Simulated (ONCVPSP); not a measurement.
## Pseudopotential generation for Gd

Gadolinium (Gd, Z = 64), core [Xe], reference valence 4f7 5d1 6s2, valence charge 10. Level asked for: ONCV potential, BLYP, scalar-relativistic, made with ONCVPSP 4.0.1.

## Input
```
# ATOM AND REFERENCE CONFIGURATION
# atsym  z   nc   nv     iexc    psfile
  Gd 64.00   11    3  -106131      upf
#
#   n    l    f
    1    0    2.00
    2    0    2.00
    2    1    6.00
    3    0    2.00
    3    1    6.00
    3    2   10.00
    4    0    2.00
    4    1    6.00
    4    2   10.00
    5    0    2.00
    5    1    6.00
    4    3    7.00
    5    2    1.00
    6    0    2.00
#
# PSEUDOPOTENTIAL AND OPTIMIZATION
# lmax
    3
#
#   l,   rc,      ep,       ncon, nbas, qcut
    0    3.10    0.00    4    7    2.70
    1    2.35    0.20    4    7    4.20
    2    2.30    0.00    4    8    4.10
    3    1.10    0.00    4    8   12.60
#
# LOCAL POTENTIAL
# lloc, lpopt,  rc(5),   dvloc0
    3    5    1.10    0.00
#
# VANDERBILT-KLEINMAN-BYLANDER PROJECTORs
# l, nproj, debl
    0    3    0.80
    1    3    1.80
    2    2    3.70
    3    0    3.30
#
# MODEL CORE CHARGE
# icmod, fcfact, rcfact
    3    3.00    1.30
#
# LOG DERIVATIVE ANALYSIS
# epsh1, epsh2, depsh
   -2.00    5.00    0.02
#
# OUTPUT GRID
# rlmax, drl
    6.00    0.01
#
# TEST CONFIGURATIONS
# ncnf
    4
# nvcnf
#   n    l    f
    3
    4    3    7.00
    5    2    1.00
    6    0    1.00
#
    3
    4    3    7.00
    5    2    1.00
    6    0    0.00
#
    3
    4    3    7.00
    5    2    0.00
    6    0    0.00
#
    3
    4    3    8.00
    5    2    1.00
    6    0    0.00
#
```

Run as:
```bash
oncvpsp.x < Gd.dat > Gd.out
```

## The program's output (extracts)
```
ONCVPSP  (Optimized Norm-Conservinng Vanderbilt PSeudopotential)
scalar-relativistic version 4.0.1

#   n    l    f        energy (Ha)
    1    0    2.00    -1.8415363E+03
    2    0    2.00    -3.0405707E+02
    2    1    6.00    -2.7057542E+02
    3    0    2.00    -6.7391753E+01
    3    1    6.00    -5.7022177E+01
    3    2   10.00    -4.3335188E+01
    4    0    2.00    -1.3560975E+01
    4    1    6.00    -1.0143022E+01
    4    2   10.00    -5.4168966E+00
    5    0    2.00    -1.8193593E+00
    5    1    6.00    -9.9292679E-01
    4    3    7.00    -3.1047142E-01
    5    2    1.00    -8.7430710E-02
    6    0    2.00    -1.4645475E-01

Reference configufation results
  iterations    39
  all-electron total energy (Ha)   -1.12719420D+04

Begin loop to  construct optimized pseudo wave functions
and semi-local pseudopoentials for all angular momenta

   Wellstate for l =  0  n =  7
     eigenvalue =   0.6535
     asymptotic potential =   1.1535
     half-point radius =  5.0666

   Wellstate for l =  0  n =  8
     eigenvalue =   1.4535
     asymptotic potential =   1.9535
     half-point radius =  5.4940

Calculating optimized projector #   1

 for l=   0

    Fraction of norm inside rc  0.281030
    Optimizing pswf for qcut=   2.70 a_B^-1,  ecut=   3.65 Ha
    Residual kinetic energy error=  1.84D-05 Ha
 ERROR pspot:  first pseudo wave function has node,          program will stop
 ERROR pspot: try changing psp parameters for this l
```

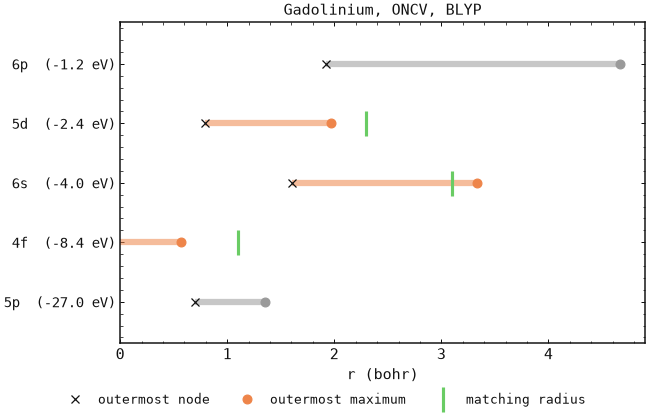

Outer shells of the all-electron reference atom: each bar runs from the outermost node (or the nucleus) to the outermost maximum of u(r); the tick is the radius chosen for the pseudo-wave. Shells without a tick have no pseudo-wave of their own. Levels, nodes and maxima are from ld1.x, scalar-relativistic.

- Radii against the shells: 4f: 1.10 bohr, outside the maximum; 6s: 3.10 bohr, between node and maximum; 5d: 2.30 bohr, outside the maximum.

## What the run reported

```tsv
quantity	value
outcome	ended with an error
hardware	1 CPU thread, shared host
wall time	0.95 s
```

## What went wrong

The generator stopped with the message “ERROR pspot: first pseudo wave function has node, program will stop”. In words: the optimised pseudo-wave of the first projector has a node, so the radial equation cannot be inverted for a potential. It was at work on the s channel when it stopped.
